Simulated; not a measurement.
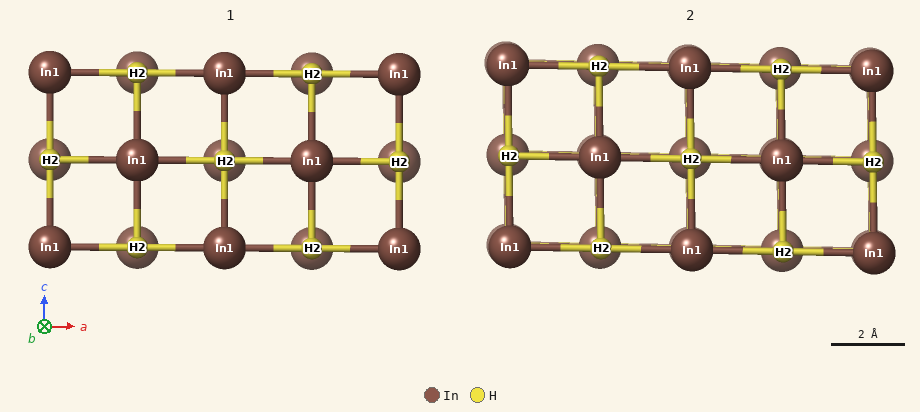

Two geometries of a crystal of InH (a generated structure, set up in R-3m) (coarse preliminary run), drawn at one scale. One is the start of a relaxation, the other its converged end. Style: ball-and-stick. Shown: the conventional cell (4 times the calculation's cell), repeated 2 × 1 × 1 with one cell outlined, along the b axis. Lengths and directions refer to the drawn axes.

These are results of DFT PBE, scalar-relativistic, plane waves, PAW, not measurements. (plane-wave cutoff 420 eV; k-point mesh 6 × 6 × 6; occupations gaussian; smearing width 0.1 eV; no spin polarisation; cell and atoms relaxed; force threshold 0.04 eV/Å; at most 70 steps)

Which of the two is the end point?

Answer. Structure 2 is the relaxed one. The atoms keep their places relative to the cell (all moves are under 0.005 Å). The volume changes by +13.4 %, with a = b = c 4.800 → 5.007 Å (+4.3 %), α 89.7° → 88.4°, β 90.3° → 91.6°, γ 90.3° → 91.6°. Some distances before and after: In1–H2 2.400 → 2.503 Å. The space group stays R-3m (No. 166). After 2 accepted moves (3 points after the start) the energy has fallen by 75.6 meV per cell of the calculation. All forces vanish by symmetry, so only the cell relaxes. Pressure: 6.90 GPa at the start and 0.09 GPa at the end. The SCF was repeated once at an unchanged geometry on a basis and grid sized afresh for the cell, which shifted the energy by 2.4 meV per cell of the calculation at most.

The PBE cell relaxation behind this (2 atoms in its input) took 5.9 s on one thread of AMD EPYC 7R43 (Zen 3), with a peak memory of 0.34 GiB. Command: `dft run input.yaml --threads 1 --pin off --max-ram 2048MiB --backend cpu --events-out ev --progress --plain --runs-dir out`. The host was shared, and the program was a development build.
